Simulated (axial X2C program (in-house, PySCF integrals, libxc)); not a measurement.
Relativistic diatomic calculation for SgMg

SgMg, single determinant with Ω = 2. Level asked for: PBE0, two-component X2C with atomic mean-field Coulomb and Gaunt terms, Sg dyall-cv3z, Mg dyall-cv3z (cores contracted) (axial X2C program (in-house, PySCF integrals, libxc)).

### Input file
```
{"zs": [106, 12], "q": 0, "bas": ["dyall-cv3z", "dyall-cv3z"], "levels": ["PBE0", "HF", "B97-3"], "cc": true, "r0": 2.82, "thr": -1.0, "nmax": 90, "npts": 10, "nst": 2, "ntry": 6}
```

The line is the task of a batch: nuclear charges, charge, bases, the levels to run, a first guess of the distance and further settings. This report covers PBE0 with spin-orbit coupling. The log is that of the reference distance 2.869 Å.

Hardware: 1 thread of INTEL XEON PLATINUM @ 2.30GHz (Emerald Rapids), 24 GiB of memory available, shared host.

Launched within a batch (the task file carries these settings):
```bash
python <driver script> task.json out
```

### Output
```
two-component X2C + atomic mean field  PBE0
basis functions 306  fitting functions 1249  grid points 5082
iter        total energy     max residual
   1     -40864.181344286     6.28e+01
   2     -40865.656168790     4.69e+01
   3     -40866.266797611     3.19e+01
   4     -40866.911107707     1.26e+01
   5     -40867.002689812     5.44e+00
   6     -40867.048669178     2.66e+00
   7     -40867.064307308     1.93e+00
   8     -40867.071467207     1.07e+00
   9     -40867.073858497     6.69e-01
  10     -40867.075596354     1.23e-01
  11     -40867.076364055     4.80e-01
  12     -40867.077150611     3.11e-01
  13     -40867.077660040     2.14e-01
  14     -40867.077989264     2.18e-01
  15     -40867.078200975     2.67e-01
  16     -40867.078328713     7.07e-02
  17     -40867.078378673     7.23e-02
  18     -40867.078399644     7.22e-02
  19     -40867.078411398     1.95e-02
  20     -40867.078415815     1.73e-02
  21     -40867.078417240     2.18e-02
  22     -40867.078418111     6.53e-03
  23     -40867.078418629     5.75e-03
  24     -40867.078418928     3.56e-03
  25     -40867.078419128     2.07e-03
  26     -40867.078419213     1.89e-03
  27     -40867.078419269     1.10e-03
  28     -40867.078419293     3.33e-04
  29     -40867.078419306     4.92e-04
  30     -40867.078419313     7.16e-04
  31     -40867.078419316     5.86e-04
  32     -40867.078419318     1.79e-04
  33     -40867.078419318     8.93e-05
  34     -40867.078419318     4.07e-05
  35     -40867.078419318     5.91e-05
  36     -40867.078419318     6.68e-05
  37     -40867.078419318     2.16e-05
  38     -40867.078419318     1.18e-05
converged
one-electron -55554.50367359  Coulomb 15163.33668444  exact exchange -161.62493205  xc functional -497.91079865  nuclear repulsion 234.61603774  atomic mean-field constant -50.99173721
```

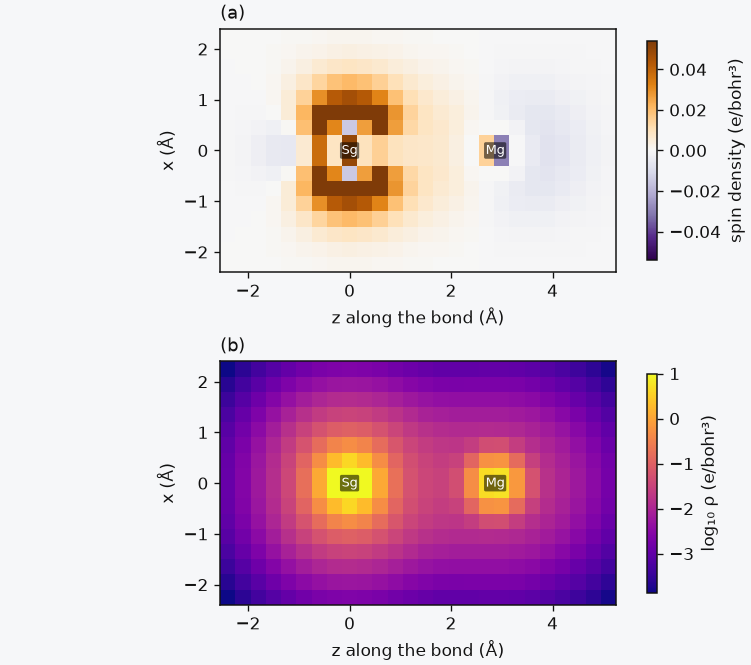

*(a) spin density; (b) electron density on a logarithmic scale, in a plane that holds the axis, at 2.87 Å, on points 0.3 Å apart (one half computed, the other mirrored); the structure near the nuclei is finer than these points.*

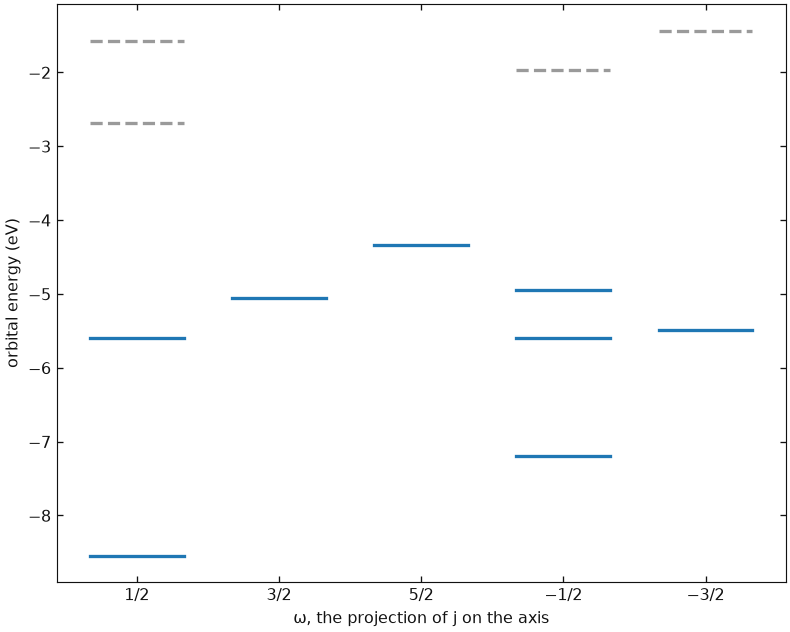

*Orbital energies near the frontier at 2.87 Å, filled (solid) and empty (dashed).*

The highest filled spinor (5/2; 100 % Sg d) lies at −4.34 eV, the lowest empty one (1/2; 45 % Sg d, 25 % Mg s) at −2.69 eV.

### Outcome

- outcome: not converged in a step after the SCF shown
- wall time: 15 s
- peak memory: 0.7 GiB

### What went wrong

The SCF whose log is shown converged, but a later step did not. The run therefore gave no full result.
